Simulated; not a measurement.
## Run report: GeHF$_{3}$, molecular dynamics (part 1 of 2)

GeHF$_{3}$, computed with RKS revPBE-D4/def2-SVP.

It belongs to a series of runs on one base structure; here: dynamics from the start.

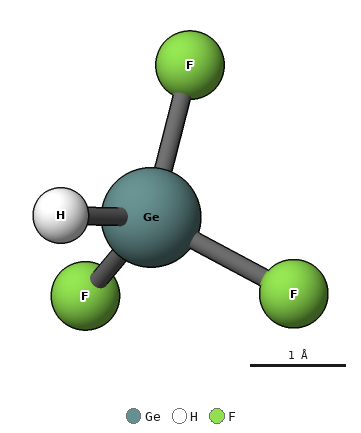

*The input geometry (ball-and-stick view, seen at a tilt). Sticks mark near contacts.*

Bond lengths as drawn: F–Ge 1.74 Å and Ge–H 1.54 Å.

Input
```yaml
crystal:
  periodic: [false, false, false]
  atoms:
    - { symbol: Ge, position_ang: [0.000306, 0.0, 0.061525] }
    - { symbol: H, position_ang: [0.000112, 0.0, 1.596873] }
    - { symbol: F, position_ang: [1.612238, 0.0, -0.595323] }
    - { symbol: F, position_ang: [-0.805528, 1.3959, -0.595637] }
    - { symbol: F, position_ang: [-0.805528, -1.3959, -0.595637] }
basis:
  gaussian: { orbitals: def2-SVP }
hamiltonian:
  xc: revpbe
  dispersion: d4
md:
  timestep: 0.5
  n_steps: 100
  ensemble: nvt_nose_hoover
  temperature: 500.0
  initial_velocities: maxwell_boltzmann
  seed: 179379
```

Command:
```bash
dft run input.yaml --threads 1 --pin off --max-ram 2048MiB --backend cpu --events-out ev --progress --plain --runs-dir out
```

The program's output
```
Engine: dft, x86_64-unknown-linux-gnu
Functional definition: revPBE
  parameter kappa = 1.245
  parameter beta = 0.06672455060314922
  exchange = pbe_x(kappa = kappa, mu = beta*pi^2/3)
  correlation = pbe_c(beta = beta)
853 factors; their error is unknown
mean field evaluation 1: about -64662.2901 eV, gradient 5.7e1 eV
mean field evaluation 2: about -64641.2739 eV, gradient 1.3e2 eV
mean field evaluation 4: about -64667.1548 eV, gradient 3.1e0 eV
mean field evaluation 8: about -64667.1733 eV, gradient 2.2e-2 eV
mean field evaluation 16: about -64667.1126 eV, gradient 3.4e-5 eV
mean field -64667.11260235 eV, -2376.4725551932 hartree, gradient 3.4e-5 eV, S^2 0.000000; 0 other end points of the search recorded, 0 dependent functions left out
the calculation of the forces begins
reference -64667.11263583 eV, -2376.4725564234 hartree; 30, 30 occupied and 49, 49 virtual orbitals, 853 factors
md step     0: t =     0.00 fs  T =   500.0 K  F+E_penalty+E_count = -64667.33336610 eV  E_kin = 0.193890 eV  conserved = -64667.13947610 eV  (25 SCF iters)
these checks for a lower state are left out or cut short: starts, cluster_reference, orbital_swaps, neighbouring_geometries, increment
853 factors; their error is unknown
mean field -64667.11198554 eV, -2376.4725325258 hartree, gradient 2.8e-5 eV, S^2 0.000000; 0 other end points of the search recorded, 0 dependent functions left out
the calculation of the forces begins
reference -64667.11201900 eV, -2376.4725337556 hartree; 30, 30 occupied and 49, 49 virtual orbitals, 853 factors
md step     1: t =     0.50 fs  T =   498.4 K  F+E_penalty+E_count = -64667.33274130 eV  E_kin = 0.193266 eV  conserved = -64667.13947529 eV  (26 SCF iters, 3 dispersion substeps)
[... from here on the SCF iterations and repeated set-up lines of each step are left out, up to the last step ...]
md step     2: t =     1.00 fs  T =   493.6 K  F+E_penalty+E_count = -64667.33087112 eV  E_kin = 0.191398 eV  conserved = -64667.13947310 eV  (26 SCF iters, 3 dispersion substeps)
md step     3: t =     1.50 fs  T =   485.6 K  F+E_penalty+E_count = -64667.32779016 eV  E_kin = 0.188321 eV  conserved = -64667.13946973 eV  (25 SCF iters, 3 dispersion substeps)
md step     4: t =     2.00 fs  T =   474.7 K  F+E_penalty+E_count = -64667.32355393 eV  E_kin = 0.184090 eV  conserved = -64667.13946495 eV  (26 SCF iters, 3 dispersion substeps)
md step     5: t =     2.50 fs  T =   461.0 K  F+E_penalty+E_count = -64667.31823772 eV  E_kin = 0.178781 eV  conserved = -64667.13945801 eV  (26 SCF iters, 3 dispersion substeps)
md step     6: t =     3.00 fs  T =   444.8 K  F+E_penalty+E_count = -64667.31193833 eV  E_kin = 0.172490 eV  conserved = -64667.13945099 eV  (25 SCF iters, 3 dispersion substeps)
md step     7: t =     3.50 fs  T =   426.3 K  F+E_penalty+E_count = -64667.30476652 eV  E_kin = 0.165329 eV  conserved = -64667.13944305 eV  (26 SCF iters, 3 dispersion substeps)
md step     8: t =     4.00 fs  T =   406.0 K  F+E_penalty+E_count = -64667.29684899 eV  E_kin = 0.157424 eV  conserved = -64667.13943430 eV  (26 SCF iters, 3 dispersion substeps)
md step     9: t =     4.50 fs  T =   384.0 K  F+E_penalty+E_count = -64667.28832515 eV  E_kin = 0.148914 eV  conserved = -64667.13942492 eV  (26 SCF iters, 3 dispersion substeps)
md step    10: t =     5.00 fs  T =   360.9 K  F+E_penalty+E_count = -64667.27934463 eV  E_kin = 0.139950 eV  conserved = -64667.13941507 eV  (26 SCF iters, 3 dispersion substeps)
md step    11: t =     5.50 fs  T =   337.0 K  F+E_penalty+E_count = -64667.27006471 eV  E_kin = 0.130687 eV  conserved = -64667.13940491 eV  (26 SCF iters, 3 dispersion substeps)
md step    12: t =     6.00 fs  T =   312.8 K  F+E_penalty+E_count = -64667.26064761 eV  E_kin = 0.121290 eV  conserved = -64667.13939472 eV  (26 SCF iters, 3 dispersion substeps)
md step    13: t =     6.50 fs  T =   288.6 K  F+E_penalty+E_count = -64667.25125722 eV  E_kin = 0.111920 eV  conserved = -64667.13938450 eV  (25 SCF iters, 3 dispersion substeps)
md step    14: t =     7.00 fs  T =   264.9 K  F+E_penalty+E_count = -64667.24205650 eV  E_kin = 0.102742 eV  conserved = -64667.13937456 eV  (26 SCF iters, 3 dispersion substeps)
md step    15: t =     7.50 fs  T =   242.2 K  F+E_penalty+E_count = -64667.23320396 eV  E_kin = 0.093912 eV  conserved = -64667.13936509 eV  (26 SCF iters, 3 dispersion substeps)
md step    16: t =     8.00 fs  T =   220.7 K  F+E_penalty+E_count = -64667.22485046 eV  E_kin = 0.085582 eV  conserved = -64667.13935630 eV  (25 SCF iters, 3 dispersion substeps)
md step    17: t =     8.50 fs  T =   200.9 K  F+E_penalty+E_count = -64667.21713605 eV  E_kin = 0.077891 eV  conserved = -64667.13934839 eV  (25 SCF iters, 3 dispersion substeps)
md step    18: t =     9.00 fs  T =   183.0 K  F+E_penalty+E_count = -64667.21018684 eV  E_kin = 0.070965 eV  conserved = -64667.13934152 eV  (26 SCF iters, 3 dispersion substeps)
md step    19: t =     9.50 fs  T =   167.4 K  F+E_penalty+E_count = -64667.20411222 eV  E_kin = 0.064913 eV  conserved = -64667.13933587 eV  (26 SCF iters, 3 dispersion substeps)
md step    20: t =    10.00 fs  T =   154.3 K  F+E_penalty+E_count = -64667.19900245 eV  E_kin = 0.059825 eV  conserved = -64667.13933153 eV  (23 SCF iters, 3 dispersion substeps)
md step    21: t =    10.50 fs  T =   143.8 K  F+E_penalty+E_count = -64667.19492669 eV  E_kin = 0.055771 eV  conserved = -64667.13932862 eV  (23 SCF iters, 3 dispersion substeps)
md step    22: t =    11.00 fs  T =   136.2 K  F+E_penalty+E_count = -64667.19193167 eV  E_kin = 0.052797 eV  conserved = -64667.13932715 eV  (23 SCF iters, 3 dispersion substeps)
md step    23: t =    11.50 fs  T =   131.3 K  F+E_penalty+E_count = -64667.19004099 eV  E_kin = 0.050926 eV  conserved = -64667.13932715 eV  (21 SCF iters, 3 dispersion substeps)
md step    24: t =    12.00 fs  T =   129.4 K  F+E_penalty+E_count = -64667.18925505 eV  E_kin = 0.050161 eV  conserved = -64667.13932858 eV  (20 SCF iters, 3 dispersion substeps)
md step    25: t =    12.50 fs  T =   130.2 K  F+E_penalty+E_count = -64667.18955174 eV  E_kin = 0.050478 eV  conserved = -64667.13933134 eV  (23 SCF iters, 3 dispersion substeps)
md step    26: t =    13.00 fs  T =   133.7 K  F+E_penalty+E_count = -64667.19088759 eV  E_kin = 0.051836 eV  conserved = -64667.13933531 eV  (22 SCF iters, 3 dispersion substeps)
md step    27: t =    13.50 fs  T =   139.7 K  F+E_penalty+E_count = -64667.19319954 eV  E_kin = 0.054171 eV  conserved = -64667.13934036 eV  (23 SCF iters, 3 dispersion substeps)
md step    28: t =    14.00 fs  T =   148.0 K  F+E_penalty+E_count = -64667.19640710 eV  E_kin = 0.057405 eV  conserved = -64667.13934634 eV  (23 SCF iters, 3 dispersion substeps)
md step    29: t =    14.50 fs  T =   158.4 K  F+E_penalty+E_count = -64667.20041479 eV  E_kin = 0.061443 eV  conserved = -64667.13935308 eV  (27 SCF iters, 3 dispersion substeps)
md step    30: t =    15.00 fs  T =   170.7 K  F+E_penalty+E_count = -64667.20511467 eV  E_kin = 0.066176 eV  conserved = -64667.13936041 eV  (26 SCF iters, 3 dispersion substeps)
md step    31: t =    15.50 fs  T =   184.4 K  F+E_penalty+E_count = -64667.21038905 eV  E_kin = 0.071490 eV  conserved = -64667.13936817 eV  (26 SCF iters, 3 dispersion substeps)
md step    32: t =    16.00 fs  T =   199.2 K  F+E_penalty+E_count = -64667.21611305 eV  E_kin = 0.077259 eV  conserved = -64667.13937619 eV  (27 SCF iters, 3 dispersion substeps)
md step    33: t =    16.50 fs  T =   215.0 K  F+E_penalty+E_count = -64667.22215706 eV  E_kin = 0.083355 eV  conserved = -64667.13938435 eV  (27 SCF iters, 3 dispersion substeps)
md step    34: t =    17.00 fs  T =   231.2 K  F+E_penalty+E_count = -64667.22838911 eV  E_kin = 0.089645 eV  conserved = -64667.13939249 eV  (27 SCF iters, 3 dispersion substeps)
md step    35: t =    17.50 fs  T =   247.6 K  F+E_penalty+E_count = -64667.23467702 eV  E_kin = 0.096000 eV  conserved = -64667.13940049 eV  (26 SCF iters, 3 dispersion substeps)
md step    36: t =    18.00 fs  T =   263.8 K  F+E_penalty+E_count = -64667.24089044 eV  E_kin = 0.102287 eV  conserved = -64667.13940826 eV  (26 SCF iters, 3 dispersion substeps)
md step    37: t =    18.50 fs  T =   279.5 K  F+E_penalty+E_count = -64667.24690272 eV  E_kin = 0.108382 eV  conserved = -64667.13941565 eV  (26 SCF iters, 3 dispersion substeps)
md step    38: t =    19.00 fs  T =   294.4 K  F+E_penalty+E_count = -64667.25259277 eV  E_kin = 0.114162 eV  conserved = -64667.13942253 eV  (26 SCF iters, 3 dispersion substeps)
md step    39: t =    19.50 fs  T =   308.2 K  F+E_penalty+E_count = -64667.25784676 eV  E_kin = 0.119515 eV  conserved = -64667.13942877 eV  (26 SCF iters, 3 dispersion substeps)
md step    40: t =    20.00 fs  T =   320.6 K  F+E_penalty+E_count = -64667.26256001 eV  E_kin = 0.124334 eV  conserved = -64667.13943447 eV  (26 SCF iters, 3 dispersion substeps)
md step    41: t =    20.50 fs  T =   331.4 K  F+E_penalty+E_count = -64667.26663791 eV  E_kin = 0.128525 eV  conserved = -64667.13943943 eV  (26 SCF iters, 3 dispersion substeps)
md step    42: t =    21.00 fs  T =   340.4 K  F+E_penalty+E_count = -64667.26999782 eV  E_kin = 0.132004 eV  conserved = -64667.13944359 eV  (25 SCF iters, 3 dispersion substeps)
md step    43: t =    21.50 fs  T =   347.4 K  F+E_penalty+E_count = -64667.27257003 eV  E_kin = 0.134703 eV  conserved = -64667.13944689 eV  (25 SCF iters, 3 dispersion substeps)
md step    44: t =    22.00 fs  T =   352.2 K  F+E_penalty+E_count = -64667.27429877 eV  E_kin = 0.136562 eV  conserved = -64667.13944930 eV  (26 SCF iters, 3 dispersion substeps)
md step    45: t =    22.50 fs  T =   354.7 K  F+E_penalty+E_count = -64667.27514339 eV  E_kin = 0.137542 eV  conserved = -64667.13945132 eV  (26 SCF iters, 3 dispersion substeps)
md step    46: t =    23.00 fs  T =   354.9 K  F+E_penalty+E_count = -64667.27507707 eV  E_kin = 0.137615 eV  conserved = -64667.13945240 eV  (25 SCF iters, 3 dispersion substeps)
md step    47: t =    23.50 fs  T =   352.7 K  F+E_penalty+E_count = -64667.27408754 eV  E_kin = 0.136768 eV  conserved = -64667.13945154 eV  (25 SCF iters, 3 dispersion substeps)
md step    48: t =    24.00 fs  T =   348.1 K  F+E_penalty+E_count = -64667.27217981 eV  E_kin = 0.135004 eV  conserved = -64667.13945028 eV  (25 SCF iters, 3 dispersion substeps)
md step    49: t =    24.50 fs  T =   341.3 K  F+E_penalty+E_count = -64667.26937129 eV  E_kin = 0.132340 eV  conserved = -64667.13944821 eV  (26 SCF iters, 3 dispersion substeps)
md step    50: t =    25.00 fs  T =   332.2 K  F+E_penalty+E_count = -64667.26569358 eV  E_kin = 0.128806 eV  conserved = -64667.13944534 eV  (26 SCF iters, 3 dispersion substeps)
md step    51: t =    25.50 fs  T =   320.9 K  F+E_penalty+E_count = -64667.26119135 eV  E_kin = 0.124447 eV  conserved = -64667.13944177 eV  (25 SCF iters, 3 dispersion substeps)
md step    52: t =    26.00 fs  T =   307.7 K  F+E_penalty+E_count = -64667.25592136 eV  E_kin = 0.119317 eV  conserved = -64667.13943747 eV  (26 SCF iters, 3 dispersion substeps)
md step    53: t =    26.50 fs  T =   292.7 K  F+E_penalty+E_count = -64667.24995192 eV  E_kin = 0.113486 eV  conserved = -64667.13943250 eV  (26 SCF iters, 3 dispersion substeps)
md step    54: t =    27.00 fs  T =   276.0 K  F+E_penalty+E_count = -64667.24336191 eV  E_kin = 0.107029 eV  conserved = -64667.13942692 eV  (26 SCF iters, 3 dispersion substeps)
md step    55: t =    27.50 fs  T =   258.0 K  F+E_penalty+E_count = -64667.23624008 eV  E_kin = 0.100036 eV  conserved = -64667.13942078 eV  (26 SCF iters, 3 dispersion substeps)
md step    56: t =    28.00 fs  T =   238.8 K  F+E_penalty+E_count = -64667.22868426 eV  E_kin = 0.092604 eV  conserved = -64667.13941412 eV  (26 SCF iters, 3 dispersion substeps)
md step    57: t =    28.50 fs  T =   218.8 K  F+E_penalty+E_count = -64667.22080052 eV  E_kin = 0.084837 eV  conserved = -64667.13940700 eV  (26 SCF iters, 3 dispersion substeps)
md step    58: t =    29.00 fs  T =   198.2 K  F+E_penalty+E_count = -64667.21270223 eV  E_kin = 0.076849 eV  conserved = -64667.13939951 eV  (26 SCF iters, 3 dispersion substeps)
md step    59: t =    29.50 fs  T =   177.3 K  F+E_penalty+E_count = -64667.20450900 eV  E_kin = 0.068759 eV  conserved = -64667.13939171 eV  (26 SCF iters, 3 dispersion substeps)
md step    60: t =    30.00 fs  T =   156.5 K  F+E_penalty+E_count = -64667.19634528 eV  E_kin = 0.060689 eV  conserved = -64667.13938369 eV  (26 SCF iters, 3 dispersion substeps)
md step    61: t =    30.50 fs  T =   136.1 K  F+E_penalty+E_count = -64667.18833888 eV  E_kin = 0.052769 eV  conserved = -64667.13937558 eV  (26 SCF iters, 3 dispersion substeps)
md step    62: t =    31.00 fs  T =   116.4 K  F+E_penalty+E_count = -64667.18061898 eV  E_kin = 0.045126 eV  conserved = -64667.13936758 eV  (26 SCF iters, 3 dispersion substeps)
md step    63: t =    31.50 fs  T =    97.7 K  F+E_penalty+E_count = -64667.17331383 eV  E_kin = 0.037889 eV  conserved = -64667.13935976 eV  (26 SCF iters, 3 dispersion substeps)
md step    64: t =    32.00 fs  T =    80.4 K  F+E_penalty+E_count = -64667.16654850 eV  E_kin = 0.031183 eV  conserved = -64667.13935231 eV  (27 SCF iters, 3 dispersion substeps)
md step    65: t =    32.50 fs  T =    64.8 K  F+E_penalty+E_count = -64667.16044216 eV  E_kin = 0.025126 eV  conserved = -64667.13934541 eV  (23 SCF iters, 3 dispersion substeps)
md step    66: t =    33.00 fs  T =    51.1 K  F+E_penalty+E_count = -64667.15510539 eV  E_kin = 0.019831 eV  conserved = -64667.13933922 eV  (22 SCF iters, 3 dispersion substeps)
md step    67: t =    33.50 fs  T =    39.7 K  F+E_penalty+E_count = -64667.15063754 eV  E_kin = 0.015398 eV  conserved = -64667.13933390 eV  (20 SCF iters, 3 dispersion substeps)
md step    68: t =    34.00 fs  T =    30.7 K  F+E_penalty+E_count = -64667.14712442 eV  E_kin = 0.011912 eV  conserved = -64667.13932967 eV  (19 SCF iters, 3 dispersion substeps)
md step    69: t =    34.50 fs  T =    24.4 K  F+E_penalty+E_count = -64667.14463576 eV  E_kin = 0.009445 eV  conserved = -64667.13932646 eV  (20 SCF iters, 3 dispersion substeps)
md step    70: t =    35.00 fs  T =    20.8 K  F+E_penalty+E_count = -64667.14322399 eV  E_kin = 0.008050 eV  conserved = -64667.13932442 eV  (20 SCF iters, 3 dispersion substeps)
md step    71: t =    35.50 fs  T =    20.0 K  F+E_penalty+E_count = -64667.14292264 eV  E_kin = 0.007764 eV  conserved = -64667.13932362 eV  (18 SCF iters, 3 dispersion substeps)
md step    72: t =    36.00 fs  T =    22.2 K  F+E_penalty+E_count = -64667.14374564 eV  E_kin = 0.008602 eV  conserved = -64667.13932407 eV  (19 SCF iters, 3 dispersion substeps)
md step    73: t =    36.50 fs  T =    27.2 K  F+E_penalty+E_count = -64667.14568703 eV  E_kin = 0.010561 eV  conserved = -64667.13932576 eV  (19 SCF iters, 3 dispersion substeps)
md step    74: t =    37.00 fs  T =    35.1 K  F+E_penalty+E_count = -64667.14872116 eV  E_kin = 0.013616 eV  conserved = -64667.13932870 eV  (20 SCF iters, 3 dispersion substeps)
md step    75: t =    37.50 fs  T =    45.7 K  F+E_penalty+E_count = -64667.15280311 eV  E_kin = 0.017726 eV  conserved = -64667.13933273 eV  (19 SCF iters, 3 dispersion substeps)
md step    76: t =    38.00 fs  T =    58.9 K  F+E_penalty+E_count = -64667.15786990 eV  E_kin = 0.022830 eV  conserved = -64667.13933784 eV  (20 SCF iters, 3 dispersion substeps)
md step    77: t =    38.50 fs  T =    74.4 K  F+E_penalty+E_count = -64667.16384150 eV  E_kin = 0.028850 eV  conserved = -64667.13934392 eV  (19 SCF iters, 3 dispersion substeps)
md step    78: t =    39.00 fs  T =    92.0 K  F+E_penalty+E_count = -64667.17062226 eV  E_kin = 0.035694 eV  conserved = -64667.13935079 eV  (20 SCF iters, 3 dispersion substeps)
md step    79: t =    39.50 fs  T =   111.5 K  F+E_penalty+E_count = -64667.17810292 eV  E_kin = 0.043255 eV  conserved = -64667.13935847 eV  (26 SCF iters, 3 dispersion substeps)
md step    80: t =    40.00 fs  T =   132.6 K  F+E_penalty+E_count = -64667.18616192 eV  E_kin = 0.051413 eV  conserved = -64667.13936672 eV  (25 SCF iters, 3 dispersion substeps)
md step    81: t =    40.50 fs  T =   154.8 K  F+E_penalty+E_count = -64667.19466775 eV  E_kin = 0.060039 eV  conserved = -64667.13937544 eV  (26 SCF iters, 3 dispersion substeps)
md step    82: t =    41.00 fs  T =   177.9 K  F+E_penalty+E_count = -64667.20348107 eV  E_kin = 0.068994 eV  conserved = -64667.13938451 eV  (26 SCF iters, 3 dispersion substeps)
md step    83: t =    41.50 fs  T =   201.5 K  F+E_penalty+E_count = -64667.21245694 eV  E_kin = 0.078136 eV  conserved = -64667.13939374 eV  (26 SCF iters, 3 dispersion substeps)
md step    84: t =    42.00 fs  T =   225.2 K  F+E_penalty+E_count = -64667.22144743 eV  E_kin = 0.087318 eV  conserved = -64667.13940293 eV  (26 SCF iters, 3 dispersion substeps)
md step    85: t =    42.50 fs  T =   248.6 K  F+E_penalty+E_count = -64667.23030430 eV  E_kin = 0.096390 eV  conserved = -64667.13941201 eV  (26 SCF iters, 3 dispersion substeps)
md step    86: t =    43.00 fs  T =   271.3 K  F+E_penalty+E_count = -64667.23888146 eV  E_kin = 0.105209 eV  conserved = -64667.13942074 eV  (26 SCF iters, 3 dispersion substeps)
md step    87: t =    43.50 fs  T =   293.0 K  F+E_penalty+E_count = -64667.24703797 eV  E_kin = 0.113631 eV  conserved = -64667.13942896 eV  (26 SCF iters, 3 dispersion substeps)
```

The revPBE-D4/def2-SVP dynamics run behind this (5 atoms in its input) needed 2.1 min (wall time) on one thread of Intel Xeon Platinum 8488C (Sapphire Rapids), with a peak memory of 0.16 GiB. The host was shared, and the program was a development build.
